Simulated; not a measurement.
TaH$_{3}$SOCl$_{4}$: several calculations on one system

**1. Relaxation**

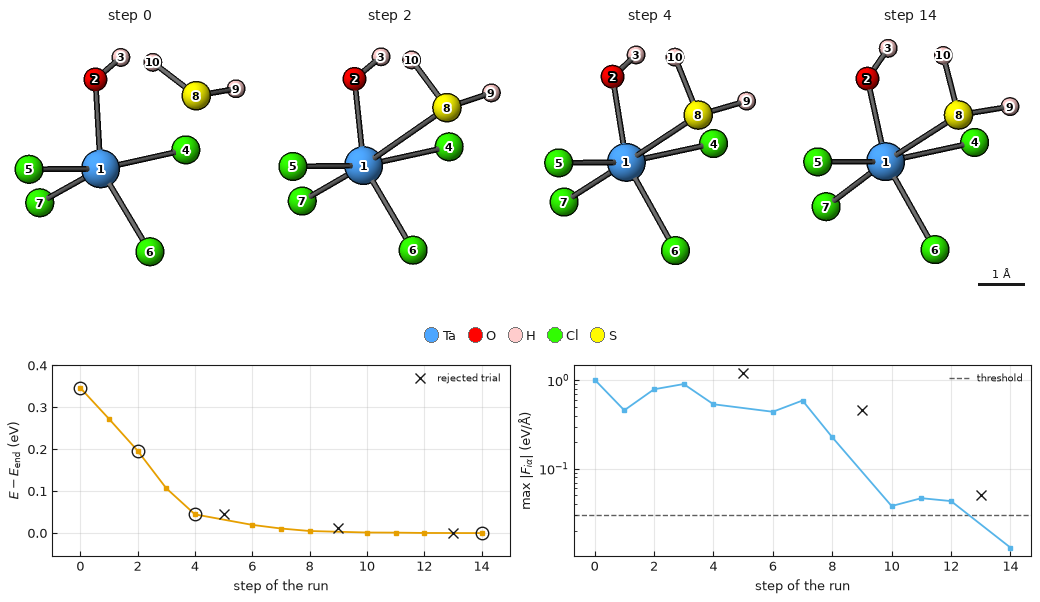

Frames of a relaxation of TaH$_{3}$SOCl$_{4}$, marked on the history of the run. A ball-and-stick model, seen from a free direction.

The run was meant to prepare an end point of a later path (reaction) calculation, from a guessed geometry; whether the relaxed structure still is that end point isn't judged here.

Method: RKS PBE/def2-SVP. Settings: no spin polarisation; force threshold 0.03 eV/Å; at most 50 steps.

### What happens along the run?

Over 11 accepted moves (14 points after the start) the energy falls by 0.347 eV. Largest force component: 1 eV/Å at the start, 0.013 eV/Å at the end. The line search rejected the trial steps at points 5, 9, 13 of the run, counted from 0. The largest move after the best rigid fit is that of S8, 0.66 Å. Largest moves by element: S 0.66 Å, H 0.43 Å, O 0.39 Å, Cl 0.32 Å, Ta 0.22 Å. Among the contacts that change: Ta1–S8 3.694 → 2.866 Å, Ta1–O2 1.987 → 1.915 Å, Ta1–Cl6 2.322 → 2.367 Å, Ta1–Cl4 2.370 → 2.395 Å. New bonds form, among them: Ta1–S8 (3.69 → 2.87 Å). Among the angles between lasting bonds that change: O2–Ta1–Cl6 142.5° → 161.5°, Ta1–O2–H3 115.3° → 131.5°, Cl6–Ta1–Cl7 107.7° → 97.8°. From step 0 to 2: S8 moves most (0.39 Å), energy −0.150 eV. From step 2 to 4: S8 moves most (0.28 Å), energy −0.152 eV. From step 4 to 14: H3 moves most (0.22 Å), energy −0.045 eV.

Limits of the set-up: the start holds two separate molecules, 2.2 Å apart at their closest, whose relative position is a soft coordinate and is computed without a dispersion correction.

**2. Relaxation**

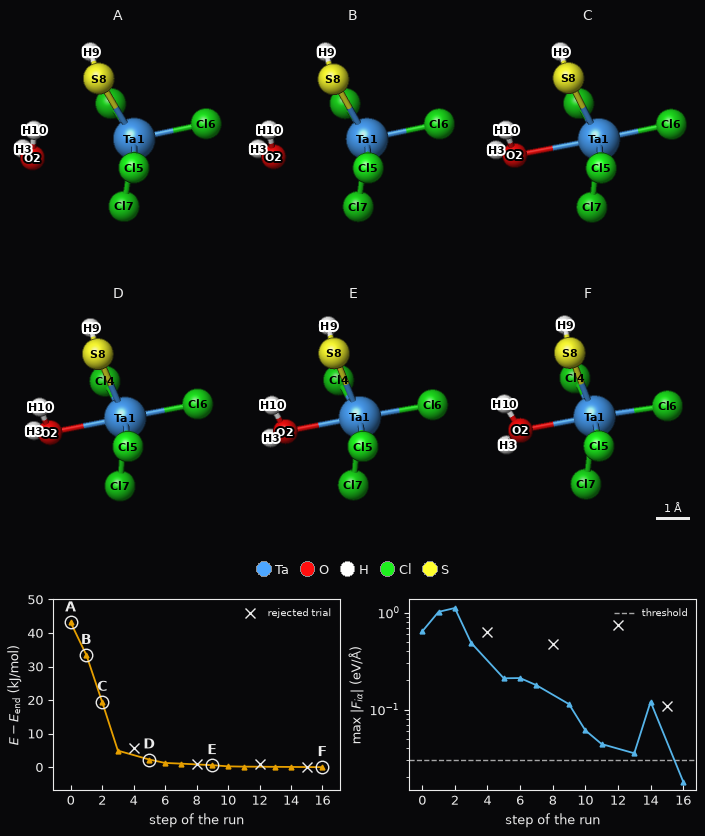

Frames of a relaxation of TaH3SOCl4, marked on the history of the run. The picture is a ball-and-stick view, seen face on.

The run was meant to prepare an end point of a later path (reaction) calculation, from a guessed geometry; whether the relaxed structure still is that end point isn't judged here.

Level of theory: RKS PBE/def2-SVP. Settings: no spin polarisation; force threshold 0.03 eV/Å; at most 50 steps.

**What happens along the run?**

After 12 accepted moves (16 points after the start) the energy has fallen by 43.1 kJ/mol. Largest force component: 0.64 eV/Å at the start, 0.018 eV/Å at the end. The line search rejected the trial steps at points 4, 8, 12, 15 of the run, counted from 0. The largest move after the best rigid fit is that of H3, 0.71 Å. By element the largest moves are H 0.71 Å, O 0.58 Å, Ta 0.30 Å, Cl 0.30 Å, S 0.15 Å. Near-neighbour distances that change, for instance: Ta1–O2 3.206 → 2.334 Å, Ta1–H3 3.510 → 2.911 Å, Ta1–H10 3.200 → 2.838 Å, Ta1–Cl7 2.321 → 2.363 Å. New bonds form, among them: Ta1–O2 (3.21 → 2.33 Å). Among the angles between lasting bonds that change: Cl7–Ta1–S8 145.1° → 154.9°, H3–O2–H10 102.7° → 109.2°, Cl6–Ta1–Cl7 106.7° → 100.6°. The run took 57 s on 4 threads of Arm Neoverse V1, on a shared host, peak memory 0.26 GiB. From step 0 to 1: O2 moves most (0.20 Å), energy −9.72 kJ/mol. From step 1 to 2: O2 moves most (0.20 Å), energy −14.0 kJ/mol. From step 2 to 5: H3 moves most (0.26 Å), energy −17.2 kJ/mol. From step 5 to 9: H3 moves most (0.24 Å), energy −1.69 kJ/mol. From step 9 to 16: H3 moves most (0.24 Å), energy −0.59 kJ/mol.

Limits of the set-up: the start holds two separate molecules, 2.6 Å apart at their closest, whose relative position is a soft coordinate and is computed without a dispersion correction.

**3. Path**

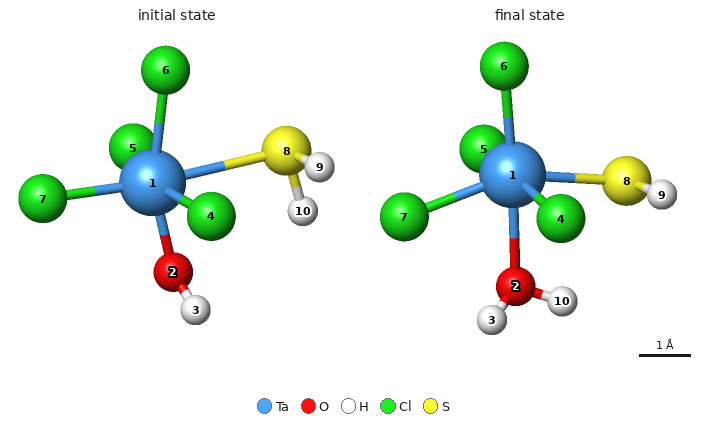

The two relaxed end points of a path for TaH3SOCl4. The picture is a ball-and-stick view, seen at a tilt.

Computed with RKS PBE/def2-SVP.

Run with 7 movable images; climbing image; force threshold 0.03 eV/Å; iteration limit 60.

Start:
```xyz
10

Ta    0.0455   -0.0676    0.1391
O     1.8105   -0.7978    0.2792
H     2.3036   -1.1534    1.0396
Cl   -0.0236   -0.3815    2.5128
Cl    0.5741    0.8505   -1.9539
Cl   -1.8188    1.3644    0.4140
Cl   -1.0992   -1.9394   -0.5466
S     1.2996    2.4034    0.8715
H     1.2059    2.2497    2.2245
H     2.6026    1.9969    0.8611
```

End:
```xyz
10

Ta   -0.0876    0.4560    0.2918
O     2.1070   -0.3365    0.3320
H     2.2440   -1.2462    0.6647
Cl   -0.0796   -0.0179    2.6116
Cl    0.4236    1.1278   -1.8858
Cl   -2.2821    1.1204    0.2427
Cl   -0.3128   -1.8283   -0.2707
S     1.1641    2.5054    0.8391
H     1.0284    2.4671    2.1956
H     2.6951    0.2774    0.8203
```

Predict the minimum-energy path and its barrier.

Forward barrier 13.0 kcal/mol, backward barrier 12.2 kcal/mol, with image 4 at the top; the reaction energy is +0.8 kcal/mol. A hydrogen atom shifts from one atom to another. Breaking: S8–H10 (1.36 → 1.61 at the top → 2.70 Å). Forming: O2–H10 (2.96 → 1.30 at the top → 0.98 Å). The band converged in 18 iterations, with a climbing image at the top. At the top, the vibrational analysis gives one imaginary mode (895i cm⁻¹), as a transition state must have.

Energies of the converged images:

```tsv
image	path (Å)	E (kcal/mol)
0	0.00	0.0
1	0.37	0.6
2	0.75	2.7
3	1.12	7.2
4	1.50	13.0
5	1.89	6.0
6	2.28	1.8
7	2.67	0.9
8	3.06	0.8
```

The geometry at the top of the path:

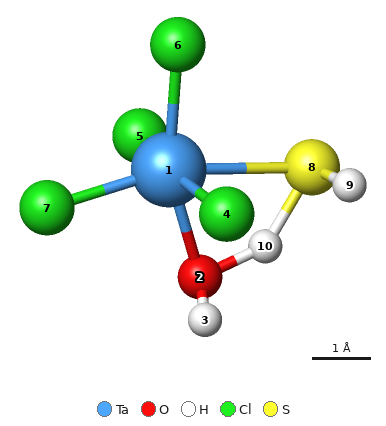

Cost: 7 min on 4 threads of Arm Neoverse V1 (shared host), peak memory 0.28 GiB.
